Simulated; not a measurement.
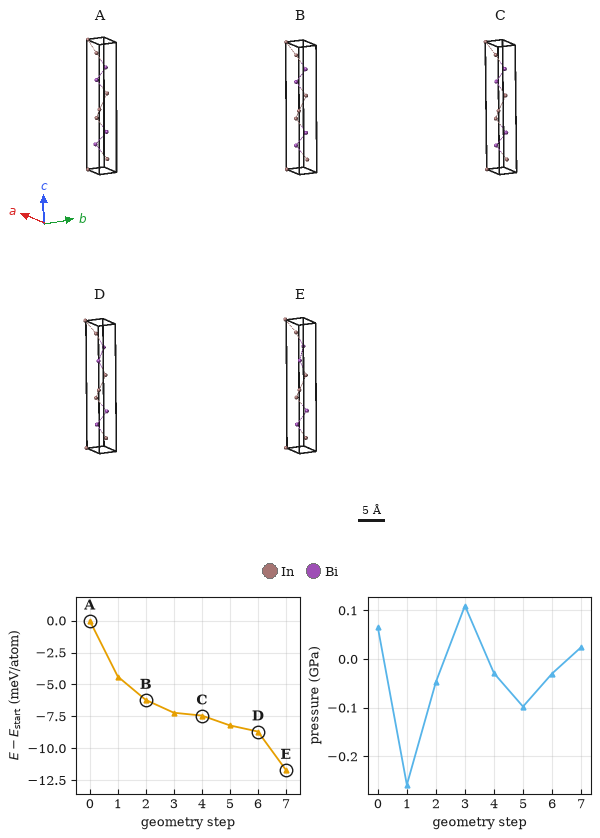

Frames of a relaxation of solid In3Bi2 (a generated structure, set up in P1) (coarse preliminary run), marked on the history of the run. A ball-and-stick model of the cell of the calculation, seen from a free direction.

Level of theory: DFT PBE, scalar-relativistic, plane waves, PAW. (plane-wave cutoff 420 eV; k-point mesh 6 × 6 × 1; occupations gaussian; smearing width 0.2 eV; no spin polarisation; cell and atoms relaxed; force threshold 0.025 eV/Å; at most 60 steps)

Q: Describe the path.

A: The run was cut off at its time limit before the relaxation converged, so the last structure is only a point on the way. After 7 geometry steps the energy has fallen by 11.7 meV per atom. Largest force component: 0.19 eV/Å at the start, 0.1 eV/Å at the end. Pressure: 0.07 GPa at the start and 0.02 GPa at the end. The largest move relative to the cell is that of a Bi atom, 0.74 Å roughly along [−1 3 0]. By element the largest moves are Bi 0.74 Å, In 0.45 Å. The volume changes by +0.5 %, with a 3.441 → 3.476 Å (+1.0 %), b 3.493 → 3.455 Å (−1.1 %), c 28.151 → 27.971 Å (−0.6 %), α 89.2° → 89.9°, β 89.9° → 90.4°, γ 119.4° → 118.2°. Some distances before and after: Bi–Bi 3.449 → 4.207 Å, Bi–Bi 3.633 → 4.311 Å, Bi–In 3.336 → 3.934 Å, Bi–In 3.790 → 3.294 Å. The space group stays P1 (No. 1). The run took 9.7 min on 1 thread of Intel(R) Xeon(R) Platinum 8259CL CPU @ 2.50GHz (Skylake/Cascade Lake), with other jobs on the host, peak memory 0.76 GiB. From step 0 to 2: a Bi atom moves most (0.22 Å), volume −0.5 %, energy −6.2 meV per atom. From step 2 to 4: a Bi atom moves most (0.12 Å), energy −1.2 meV per atom. From step 4 to 6: a Bi atom moves most (0.38 Å), volume +0.8 %, energy −1.2 meV per atom. From step 6 to 7: a Bi atom moves most (0.20 Å), volume +0.2 %, energy −3.0 meV per atom.

| step | E − E(0), meV/atom | largest force component, eV/Å | pressure, GPa | volume, Å³/atom |
| --- | --- | --- | --- | --- |
| 0 | 0.00 | 0.1930 | 0.07 | 29.474 |
| 1 | -4.38 | 0.0567 | -0.26 | 29.544 |
| 2 | -6.21 | 0.0438 | -0.05 | 29.336 |
| 3 | -7.21 | 0.0138 | 0.11 | 29.224 |
| 4 | -7.43 | 0.0209 | -0.03 | 29.326 |
| 5 | -8.20 | 0.0833 | -0.10 | 29.465 |
| 6 | -8.68 | 0.1336 | -0.03 | 29.573 |
| 7 | -11.69 | 0.1016 | 0.02 | 29.619 |
